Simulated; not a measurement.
# Geometry relaxation, with input and output: SiHF₃

- system: SiHF₃, SMILES F[SiH](F)F
- method: r2SCAN/def2-SVP, RKS

The geometry comes from this level: PBE0-D4/def2-TZVP. Figures and captions count atoms from 1; the log counts them from 0 in places.

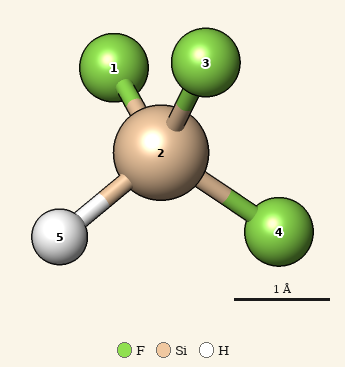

Figure 1. The input geometry (ball-and-stick view, seen at a tilt; atoms are numbered from 1 in the order of the input).

Results in brief

- outcome: converged
- total energy: −589.324400 hartree
- basis functions: 65
- largest force: 0.003 eV/Å
- SCF solution under orbital rotations: stable
- dipole moment: 1.41 D
- hardware: 1 thread of Arm Neoverse V2, 24 GiB of memory available, shared host
- wall time: 17 s
- peak memory: 0.12 GiB

Input
```yaml
basis:
  gaussian:
    orbitals: def2-SVP
crystal:
  periodic: [false, false, false]
  atoms:
    - {symbol: F, position_ang: [-0.447100, -0.082200, 1.491300]}
    - {symbol: Si, position_ang: [0.040700, 0.001700, -0.001800]}
    - {symbol: F, position_ang: [-0.597100, 1.281400, -0.657200]}
    - {symbol: F, position_ang: [-0.495900, -1.263300, -0.767200]}
    - {symbol: H, position_ang: [1.499400, 0.062400, -0.065100]}
hamiltonian:
  xc: r2scan
relax: {}
```

Launched with:
```bash
dft run input.yaml --threads 1 --pin off --max-ram 3480MiB --events-out events.jsonl --progress --plain --runs-dir runs
```

What the program printed
```
The last accepted step is kept in runs//last_step.txt (removed where the run ends without a failure and the disk answers)
Functional definition: r2SCAN
  name "r2SCAN"
  parameter k0 = 0.174
  parameter k1 = 0.065
  parameter a1 = 4.9479
  exchange = r2scan_x(k0 = k0, k1 = k1, a1 = a1)
  correlation = r2scan_c
698 factors; their error is unknown
mean field evaluation 1: about -16033.1188 eV, gradient 4.7e1 eV
mean field evaluation 2: about -16027.8600 eV, gradient 7.6e1 eV
mean field evaluation 4: about -16036.3367 eV, gradient 2.9e-1 eV
mean field evaluation 8: about -16036.2864 eV, gradient 6.5e-3 eV
mean field -16036.28641549 eV, -589.3226559839 hartree, gradient 2.3e-5 eV, S^2 0.000000; 0 other end points of the search recorded, 0 dependent functions left out
the calculation of the forces begins
reference -16036.28642228 eV, -589.3226562334 hartree; 21, 21 occupied and 44, 44 virtual orbitals, 698 factors
relax step   1: F+E_penalty+E_count = -16036.28641549 eV  Δ(F+E_penalty+E_count) = +0.000e0 eV  max|allowed force component| = 1.123e0 eV/Å  Δτ_max = 0.0000 Å  (22 SCF iters, accepted)
these checks for a lower state are left out or cut short: starts, cluster_reference, orbital_swaps, neighbouring_geometries, increment
698 factors; their error is unknown
mean field evaluation 16: about -16036.3194 eV, gradient 6.7e-2 eV
mean field -16036.31941906 eV, -589.3238688428 hartree, gradient 7.5e-6 eV, S^2 0.000000; 0 other end points of the search recorded, 0 dependent functions left out
the calculation of the forces begins
reference -16036.31942582 eV, -589.3238690913 hartree; 21, 21 occupied and 44, 44 virtual orbitals, 698 factors
relax step   2: F+E_penalty+E_count = -16036.31941906 eV  Δ(F+E_penalty+E_count) = -3.300e-2 eV  max|allowed force component| = 6.728e-1 eV/Å  Δτ_max = 0.0116 Å  (26 SCF iters, accepted)
these checks for a lower state are left out or cut short: starts, cluster_reference, orbital_swaps, neighbouring_geometries, increment
698 factors; their error is unknown
mean field -16036.33378708 eV, -589.3243968577 hartree, gradient 7.7e-6 eV, S^2 0.000000; 0 other end points of the search recorded, 0 dependent functions left out
the calculation of the forces begins
reference -16036.33379381 eV, -589.3243971049 hartree; 21, 21 occupied and 44, 44 virtual orbitals, 698 factors
relax step   3: F+E_penalty+E_count = -16036.33378708 eV  Δ(F+E_penalty+E_count) = -1.437e-2 eV  max|allowed force component| = 7.529e-2 eV/Å  Δτ_max = 0.0131 Å  (26 SCF iters, accepted)
these checks for a lower state are left out or cut short: starts, cluster_reference, orbital_swaps, neighbouring_geometries, increment
698 factors; their error is unknown
mean field evaluation 32: about -16036.3339 eV, gradient 1.7e-4 eV
mean field -16036.33385279 eV, -589.3243992726 hartree, gradient 7.9e-6 eV, S^2 0.000000; 0 other end points of the search recorded, 0 dependent functions left out
the calculation of the forces begins
reference -16036.33385952 eV, -589.3243995198 hartree; 21, 21 occupied and 44, 44 virtual orbitals, 698 factors
relax step   4: F+E_penalty+E_count = -16036.33385279 eV  Δ(F+E_penalty+E_count) = -6.571e-5 eV  max|allowed force component| = 2.118e-2 eV/Å  Δτ_max = 0.0023 Å  (27 SCF iters, accepted)
these checks for a lower state are left out or cut short: starts, cluster_reference, orbital_swaps, neighbouring_geometries, increment
698 factors; their error is unknown
mean field -16036.33386333 eV, -589.3243996599 hartree, gradient 4.9e-5 eV, S^2 0.000000; 0 other end points of the search recorded, 0 dependent functions left out
the calculation of the forces begins
reference -16036.33387006 eV, -589.3243999070 hartree; 21, 21 occupied and 44, 44 virtual orbitals, 698 factors
relax step   5: F+E_penalty+E_count = -16036.33386333 eV  Δ(F+E_penalty+E_count) = -1.054e-5 eV  max|allowed force component| = 2.595e-3 eV/Å  Δτ_max = 0.0007 Å  (16 SCF iters, accepted)
```

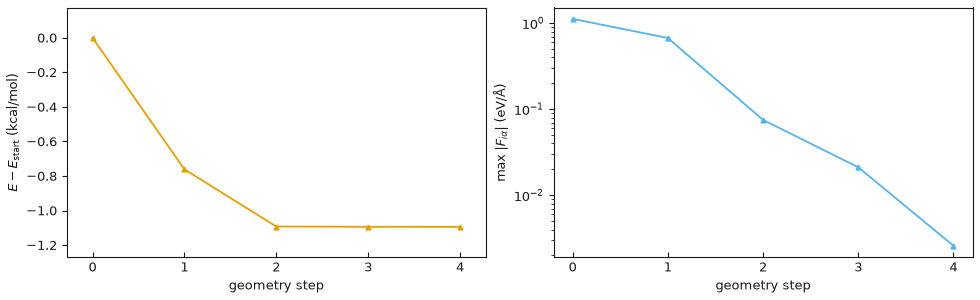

Figure 2. Progress of the relaxation, step by step (the first geometry is step 0 here and step 1 in the log).

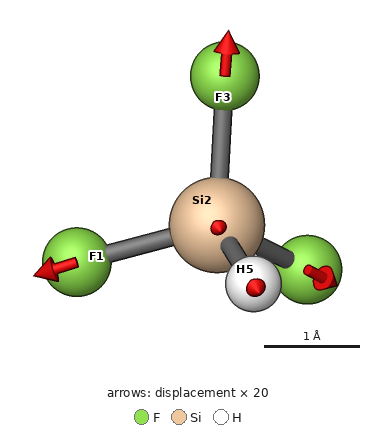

Figure 3. The starting structure with the displacements as red arrows, magnified 20 times (ball-and-stick view, seen at a tilt). The two geometries are laid on each other by the best rigid fit. After 4 geometry steps the energy has fallen by 1.09 kcal/mol. Largest force component: 1.1 eV/Å at the start, 0.0026 eV/Å at the end. The largest moves after the best rigid fit, 0.025 Å, are those of F1, F3 and F4. Largest moves by element: F 0.025 Å, H 0.012 Å, Si 0.008 Å. Among the contacts that change: F1–Si2 1.573 → 1.601 Å. (Atoms are counted from 1 in the order of the input.)

```
698 factors; their error is unknown
mean field -16036.33386333 eV, -589.3243996599 hartree, gradient 4.9e-5 eV, S^2 0.000000; 1 other end points of the search recorded, 0 dependent functions left out
the calculation of the forces begins
reference -16036.33387006 eV, -589.3243999070 hartree; 21, 21 occupied and 44, 44 virtual orbitals, 698 factors
Total energy: -16036.33387006 eV, -589.3243999070 hartree
Atom 0 at    -0.452691    -0.083488     1.515452 Å, force    -0.000247    -0.000007    -0.000120 eV/Å
Atom 1 at     0.048881     0.002034    -0.002112 Å, force    -0.001915    -0.000055     0.000012 eV/Å
Atom 2 at    -0.605154     1.302344    -0.667989 Å, force    -0.000206    -0.000186     0.000104 eV/Å
Atom 3 at    -0.502339    -1.283808    -0.779751 Å, force    -0.000227     0.000141     0.000110 eV/Å
Atom 4 at     1.511303     0.062918    -0.065600 Å, force     0.002595     0.000107    -0.000107 eV/Å
Dipole moment:     0.292098     0.012158    -0.012653 e Å
```

Trajectory as extended XYZ (Å, eV, eV/Å), 5 frames, from step=1 to step=5
```
5
Properties=species:S:1:pos:R:3:forces:R:3 step=1 energy=-16036.28642
F    -0.4471   -0.0822    1.4913   -0.3591  -0.0622   1.1061
Si    0.0407    0.0017   -0.0018    1.1230   0.0463  -0.0455
F    -0.5971    1.2814   -0.6572   -0.4717   0.9511  -0.4873
F    -0.4959   -1.2633   -0.7672   -0.3965  -0.9396  -0.5687
H     1.4994    0.0624   -0.0651    0.1042   0.0044  -0.0045
5
Properties=species:S:1:pos:R:3:forces:R:3 step=2 energy=-16036.31942
F    -0.4493   -0.0828    1.5026   -0.2025  -0.0337   0.5924
Si    0.0428    0.0018   -0.0019    0.6728   0.0277  -0.0268
F    -0.6004    1.2912   -0.6623   -0.2630   0.5090  -0.2606
F    -0.4985   -1.2729   -0.7731   -0.2227  -0.5037  -0.3042
H     1.5053    0.0627   -0.0654    0.0155   0.0007  -0.0007
5
Properties=species:S:1:pos:R:3:forces:R:3 step=3 energy=-16036.33379
F    -0.4520   -0.0835    1.5154   -0.0184  -0.0019   0.0258
Si    0.0473    0.0020   -0.0021    0.0753   0.0031  -0.0021
F    -0.6045    1.3023   -0.6680   -0.0214   0.0222  -0.0112
F    -0.5016   -1.2837   -0.7798   -0.0196  -0.0228  -0.0131
H     1.5108    0.0629   -0.0656   -0.0160  -0.0007   0.0007
5
Properties=species:S:1:pos:R:3:forces:R:3 step=4 energy=-16036.33385
F    -0.4531   -0.0835    1.5151    0.0057   0.0002   0.0008
Si    0.0496    0.0021   -0.0021   -0.0212  -0.0009   0.0010
F    -0.6056    1.3020   -0.6678    0.0056   0.0012  -0.0007
F    -0.5028   -1.2835   -0.7795    0.0057  -0.0007  -0.0008
H     1.5119    0.0629   -0.0656    0.0041   0.0002  -0.0002
5
Properties=species:S:1:pos:R:3:forces:R:3 step=5 energy=-16036.33386
F    -0.4527   -0.0835    1.5155   -0.0002   0.0000  -0.0001
Si    0.0489    0.0020   -0.0021   -0.0019  -0.0001   0.0000
F    -0.6052    1.3023   -0.6680   -0.0002  -0.0002   0.0001
F    -0.5023   -1.2838   -0.7798   -0.0002   0.0001   0.0001
H     1.5113    0.0629   -0.0656    0.0026   0.0001  -0.0001
```
